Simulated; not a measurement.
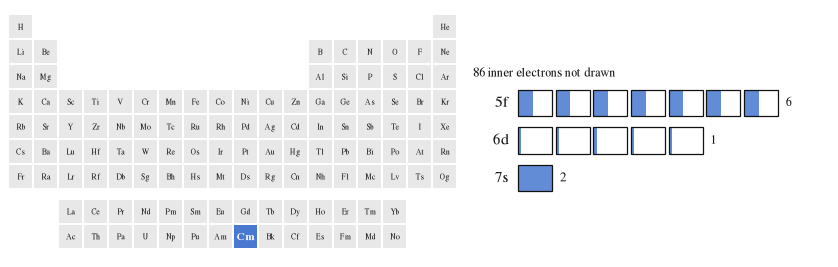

**Figure 1.** Left, the place of curium in the periodic table; right, the outer shells as the input fills them: a box for each of the 2l + 1 orbitals, shaded by the share of the shell that is filled, with the electron count at the right.

Cm⁺: atomic calculation

System: the curium ion Cm⁺ in the configuration [Rn] 5f6 6d1 7s2.
Method: scalar-relativistic Kohn-Sham, r2SCAN, spin-unpolarised, spherical densities, finite nucleus (the in-house radial solver).

### The input
```
Z 96
configuration [Rn] 5f6 6d1 7s2
relativity scalar-relativistic
functional r2scan,r2scan
spin unpolarised
nucleus finite rms 5.8153 fm
c 137.035999084
```

Energies in input and log are in hartree, lengths in bohr (the nuclear radius in fm).

### The program's output
```
1s      1   2.0000       -4735.40275570
2s      1   2.0000        -902.08444118
2p      1   6.0000        -738.16733278
3s      1   2.0000        -231.96197952
3p      1   6.0000        -186.77052395
3d      1  10.0000        -149.92926084
4s      1   2.0000         -61.38097265
4p      1   6.0000         -46.59588851
4d      1  10.0000         -32.50566875
4f      1  14.0000         -17.92544245
5s      1   2.0000         -14.41384440
5p      1   6.0000          -9.75746787
5d      1  10.0000          -5.01958531
5f      1   6.0000          -0.68667918
6s      1   2.0000          -2.52257488
6p      1   6.0000          -1.36942743
6d      1   1.0000          -0.36147707
7s      1   2.0000          -0.41316677
Etot -31202.4300739074
Ekin 37340.82413730816
Encl -79518.16816988583
Eh 11484.256172285905
Exc -509.34221361563425
err 7.269874978288704e-06
it 12
```

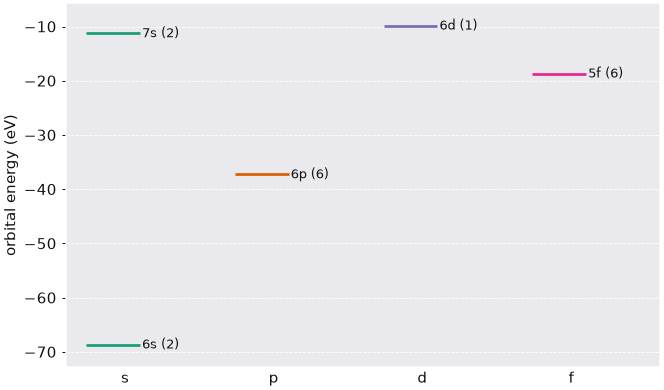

**Figure 2.** The outer levels are drawn by angular momentum (occupations in brackets). The highest occupied level is 6d at −9.84 eV. From the top down the occupied levels run 6d (−9.84 eV), 7s (−11.2 eV), 5f (−18.7 eV), 6p (−37.3 eV), 6s (−68.6 eV). The open 5f shell lies under a filled one.

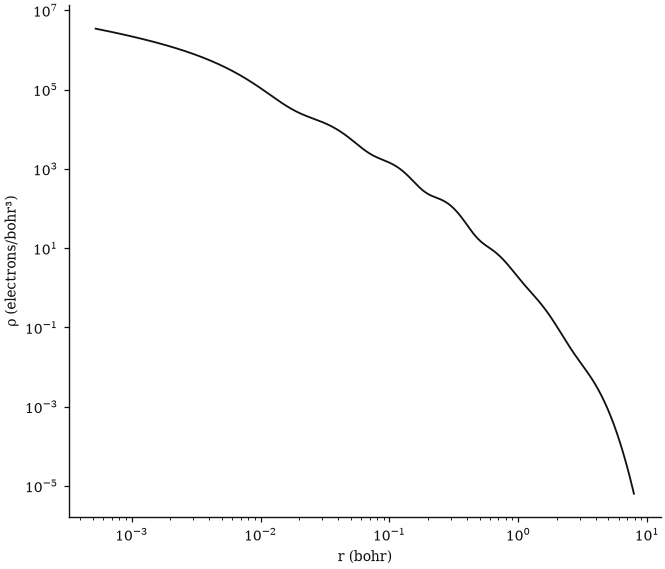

**Figure 3.** The electron density ρ(r) on a logarithmic scale. The density falls from 3.5×10⁶ electrons/bohr³ at the inner end (r = 0.00052 bohr) to 0.001 at r = 4.84 bohr, a common measure of the size of an atom or ion. The steps in the slope mark the shells; the radial density has its minima at 0.016, 0.070 and 0.20 bohr.

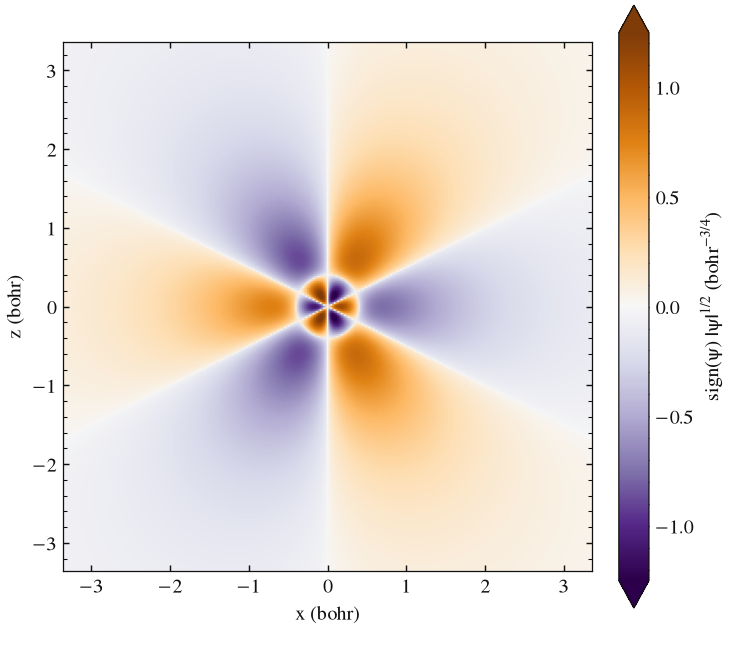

**Figure 4.** The 5f(xz²) orbital. The radial function comes from the spherical calculation and is multiplied by a real spherical harmonic; the overall sign is chosen so that the largest lobe of P(r) is positive; at the scalar-relativistic level it is the large component. In the xz plane through the nucleus, the colour gives the signed square root of ψ. It has the nodal plane yz and two cones about z and 1 radial node, at r = 0.400 bohr. The outermost maximum of P² lies at 0.907 bohr, ⟨r⟩ = 1.17 bohr, 90 % of the charge lies within 1.85 bohr, and the eigenvalue is −18.7 eV, with 6 electrons in the shell.

### Summary

- outcome: converged
- total energy: −31202.4301 hartree
- kinetic energy: 37340.8241 hartree
- electron–nucleus energy: −79518.1682 hartree
- Hartree energy: 11484.2562 hartree
- exchange–correlation energy: −509.342214 hartree
- radius at density 0.001 e/bohr³: 4.84 bohr
- SCF iterations: 12
- hardware: 1 CPU thread, shared host

Time and hardware: the run behind this took 0.23 s (wall time) on one thread (processor not recorded).
